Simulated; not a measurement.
## Run report: Zr2S, single-point calculation

- system: Zr2S (P-3m1, 3 atoms in the cell)
- method: DFT, PBE, plane waves, PAW

The structure was made by a generator, so it may or may not be a known phase. The run did not end well. Figures and captions count atoms from 1; the log counts them from 0 in places.

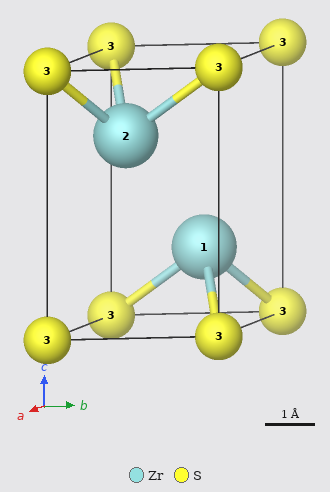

Figure 1. The input geometry (ball-and-stick view of the cell of the calculation, seen slightly off an axis; atoms are numbered from 1 in the order of the input). An atom can appear more than once, as a periodic image.

### The input
```yaml
crystal:
  lattice:
    - [3.5882465047, 0.0, 0.0]
    - [-1.7941232524, 3.1075126281, 0.0]
    - [0.0, 0.0, 5.6388523939]
  atoms:
    - { symbol: Zr, position: [0.3333333333, 0.6666666667, 0.2751913291], spin: -4.0 }
    - { symbol: Zr, position: [0.6666666667, 0.3333333333, 0.7248086709], spin: 2.0 }
    - { symbol: S, position: [0.0, 0.0, 0.0], spin: 4.0 }
basis:
  ecutwfc: 420
kpoints:
  mp_grid: { grid: [18, 18, 8] }
hamiltonian:
  xc: pbe
scf:
  occupations: { method: gaussian, width: 0.1 }
output:
  forces: true
  eigenvalues: true
  stress: true
accuracy: low
magnetization:
  spin_polarized: true
```

Hardware: 1 thread of Arm Neoverse V2, 24 GiB of memory available, shared host.

Command:
```bash
dft run input.yaml --threads 1 --pin off --max-ram 2560MiB --backend cpu --events-out ev --progress --plain --runs-dir out
```

### What the program printed
```
Warning: where an SCF of this run starts from atoms to list the orders of its open shells, Zr (site 0, from 0) starts with -2.00 μB on its 4d shell, in the place of the -4.00 μB that the deck gives it: its open shells can hold no more by Hund's first rule. To start from spheres of the given moment, type scf.initial_density.shell_occupations: []
Warning: where an SCF of this run starts from atoms to list the orders of its open shells, S (site 2, from 0) starts with 2.00 μB on its 3p shell, in the place of the 4.00 μB that the deck gives it: its open shells can hold no more by Hund's first rule. To start from spheres of the given moment, type scf.initial_density.shell_occupations: []
Engine: dft, aarch64-unknown-linux-gnu
Pseudopotentials: kind: paw
Pseudopotential: Zr, paw, valence charge 12, recommended cutoff 420 eV (normal), Zr.paw
Pseudopotential: S, paw, valence charge 6, recommended cutoff 420 eV (normal), S.paw
Functional definition: PBE
  parameter kappa = 0.804
  parameter beta = 0.06672455060314922
  exchange = pbe_x(kappa = kappa, mu = beta*pi^2/3)
  correlation = pbe_c(beta = beta)
Crystal: 3 atoms, lattice volume = 62.876 Å³
Basis set: ecut = 420 eV, 1225 PW (Γ), exchange–correlation on 48×48×80 points (8 copies of the dense FFT grid, shifted against one another)
Bands: 24, of which v1, the nominal top of the filled ones, is band 15 counted from 1 (14 counted from 0)
Symmetry: 6 space group operations
Space group: P3m1 (ITA 156), of the structure as read, at distance tolerance 4.0e-5 Å
Magnetic group: BNS 156.49 (UNI 1279), of the structure as read, at distance tolerance 4.0e-5 Å
k-points: 266 of 2592 (time reversal used)
Non-local potential: Zr, projectors of the file, l = 0: 3, l = 1: 2, l = 2: 2, l = 3: 2
Non-local potential: S, projectors of the file, l = 0: 2, l = 1: 2, l = 2: 2
PAW form: soft (Blöchl's): semilocal exchange-correlation on the pseudo side does not see the compensation charge
PAW one-centre angular grid: Zr, 590 points (default); XC on 64 Gauss nodes
PAW one-centre angular grid: S, 110 points (default); XC on 64 Gauss nodes
Initial density: superposition of atomic densities (chi_scale 0.1, normalization cell, long waves kept (reshape's long-wave potential 0.05 eV rms))
Starting moments: Σ|m| = 10 μB on 3 of 3 sites
Initial wavefunctions: pseudopotential atomic-orbital guess
Functional: x = pbe(κ = 0.804, μ = 0.2195149727645171), c = pbe(β = 0.06672455060314922)
SCF iter   1: F=—  HF=-9275.025738 eV  |F-HF|=—  |Δ(HF+E_count)|=         —  Δρ=6.40e-2 (↑6.40e-2 ↓4.39e-2)  dr2=7.12e0  dr2_m=1.39e0  M=0.091 μB ∫|m|=0.775 μB  β_m=0.30  ethr=3.10e-3  ⟨swp⟩=5.1  Hψ=54938  notcnv=0
Mixer restart at iter 1: flushing history
preconditioner: auto → Kerker (q_TF=auto, 2.412 Å⁻¹)  [metal: Δε(μ)=0.002 eV  Ē_g=7.612 eV  σ=0.100 eV  W_gap=0.01  n_scr=22 (ndim 8)  ℏωp=17.5 eV  f_vac=0.000  D(μ)=0.98/eV (n_scr^D=2)]
spin=Collinear: Kerker preconditioning applied to the charge; magnetization (m = ρ↑ − ρ↓) channel mixes plain (no charge-response kernel on spin).
SCF iter   2: F=—  HF=-9274.009528 eV  |F-HF|=—  |Δ(HF+E_count)|=    1.02e0  Δρ=4.64e-2 (↑4.64e-2 ↓3.24e-2)  dr2=4.35e0  dr2_m=7.28e-1  M=0.067 μB ∫|m|=0.640 μB  β_m=0.65  ethr=3.10e-3  ⟨swp⟩=1.9  Hψ=19389  notcnv=0  defer=924
SCF iter   3: F=—  HF=-9272.966397 eV  |F-HF|=—  |Δ(HF+E_count)|=    1.04e0  Δρ=5.75e-3 (↑5.75e-3 ↓4.72e-3)  dr2=1.26e-1  dr2_m=2.40e-3  M=-0.007 μB ∫|m|=0.128 μB  β_m=0.82  ethr=3.10e-3  ⟨swp⟩=3.0  Hψ=23216  notcnv=0  defer=975
SCF iter   4: F=—  HF=-9273.018577 eV  |F-HF|=—  |Δ(HF+E_count)|=   5.22e-2  Δρ=1.20e-3 (↑1.18e-3 ↓1.20e-3)  dr2=4.70e-3  dr2_m=5.02e-5  M=-0.001 μB ∫|m|=0.022 μB  β_m=0.91  ethr=4.19e-4  ⟨swp⟩=2.0  Hψ=24254  notcnv=0  defer=972
SCF iter   5: F=—  HF=-9273.016330 eV  |F-HF|=—  |Δ(HF+E_count)|=   2.25e-3  Δρ=3.47e-4 (↑3.45e-4 ↓3.47e-4)  dr2=3.48e-4  dr2_m=3.53e-6  M=-0.000 μB ∫|m|=0.004 μB  β_m=0.96  ethr=1.57e-5  ⟨swp⟩=2.0  Hψ=16498  notcnv=0  defer=972
SCF iter   6: F=—  HF=-9273.017140 eV  |F-HF|=—  |Δ(HF+E_count)|=   8.09e-4  Δρ=1.31e-4 (↑1.16e-4 ↓1.31e-4)  dr2=8.89e-5  dr2_m=2.44e-7  M=-0.000 μB ∫|m|=0.001 μB  β_m=0.98  ethr=1.16e-6  ⟨swp⟩=2.0  Hψ=15801  notcnv=0  defer=972
SCF iter   7: F=—  HF=-9273.017136 eV  |F-HF|=—  |Δ(HF+E_count)|=   3.90e-6  Δρ=3.95e-5 (↑3.95e-5 ↓3.48e-5)  dr2=4.26e-6  dr2_m=3.77e-8  M=0.000 μB ∫|m|=0.000 μB  β_m=0.99  ethr=2.96e-7  ⟨swp⟩=2.0  Hψ=16531  notcnv=0  defer=972
SCF iter   8: F=—  HF=-9273.017140 eV  |F-HF|=—  |Δ(HF+E_count)|=   4.17e-6  Δρ=8.91e-6 (↑8.91e-6 ↓8.14e-6)  dr2=3.06e-7  dr2_m=4.44e-9  M=-0.000 μB ∫|m|=0.000 μB  β_m=0.99  ethr=1.42e-8  ⟨swp⟩=2.0  Hψ=16418  notcnv=0  defer=972
SCF iter   9: F=—  HF=-9273.017140 eV  |F-HF|=—  |Δ(HF+E_count)|=   6.73e-8  Δρ=1.31e-6 (↑1.31e-6 ↓1.30e-6)  dr2=5.09e-9  dr2_m=2.31e-10  M=-0.000 μB ∫|m|=0.000 μB  β_m=1.00  ethr=1.02e-9  ⟨swp⟩=2.0  Hψ=16103  notcnv=0  defer=972
```

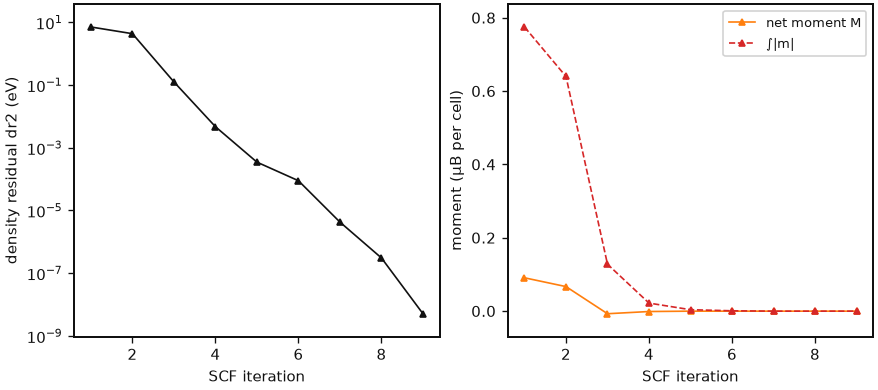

Figure 2. Convergence of the self-consistent field: density residual dr2 and magnetic moment against the SCF iteration. The run ended after 9 iterations. The net moment stays at 0.0 μB per cell, and ∫|m| falls to zero.

### What the run reported

```tsv
quantity	value
outcome	stopped at the time limit
space group (tolerance 0.01 Å)	P-3m1 (164)
wall time	94 s
peak memory	0.92 GiB
```

### What went wrong

Settings chosen away from the usual ones: accuracy set to low; magnetization set to {"spin_polarized": true}. The run was cut off by its time limit, so the output is incomplete. The input asks for low accuracy.
